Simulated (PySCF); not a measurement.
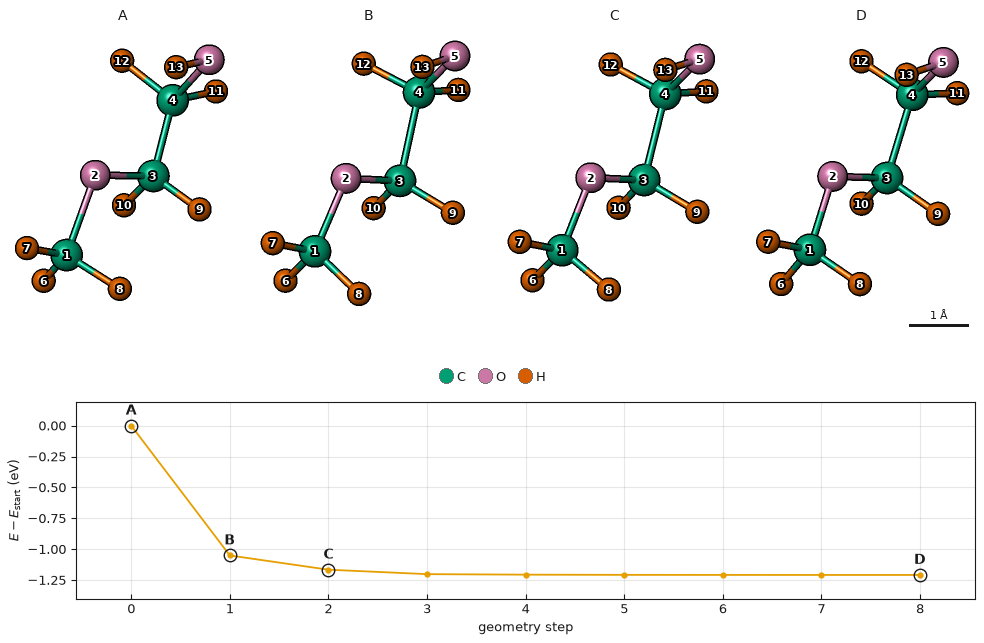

Frames of a relaxation of C₃H₈O₂, marked on the history of the run. The picture is a ball-and-stick view, seen from a free direction.

The start comes from MMFF94s. Its atoms were then displaced at random by about 0.03 Å.

All numbers below come from PBE0-D3(BJ)/def2-SVP geometry optimisation, gas phase in PySCF. 

### What happens along the run?

Over 8 geometry steps the energy falls by 1.208 eV. H13 moves most after the best rigid fit: 0.19 Å. Largest moves by element: H 0.19 Å, C 0.14 Å, O 0.12 Å. Some distances before and after: C3–C4 1.369 → 1.511 Å, C1–H6 0.985 → 1.108 Å, C1–O2 1.497 → 1.393 Å, O2–C3 1.465 → 1.402 Å. Among the angles between lasting bonds that change: O5–C4–H12 104.0° → 112.0°, C3–C4–H12 115.7° → 108.6°, H6–C1–H7 115.2° → 108.4°. From step 0 to 1: H8 moves most (0.15 Å), energy −1.051 eV. From step 1 to 2: H8 moves most (0.10 Å), energy −0.115 eV. From step 2 to 8: H8 moves most (0.13 Å), energy −0.042 eV.

```tsv
step	E − E(0), eV
0	0.0000
1	-1.0509
2	-1.1660
3	-1.2020
4	-1.2062
5	-1.2078
6	-1.2083
7	-1.2085
8	-1.2085
```

Time and hardware: the PBE0-D3(BJ)/def2-SVP geometry optimisation behind this (13 atoms in its input) took 44 s of wall time on one thread of Intel Xeon Platinum 8259CL, with a peak memory of 0.45 GiB. The host was shared with other jobs.
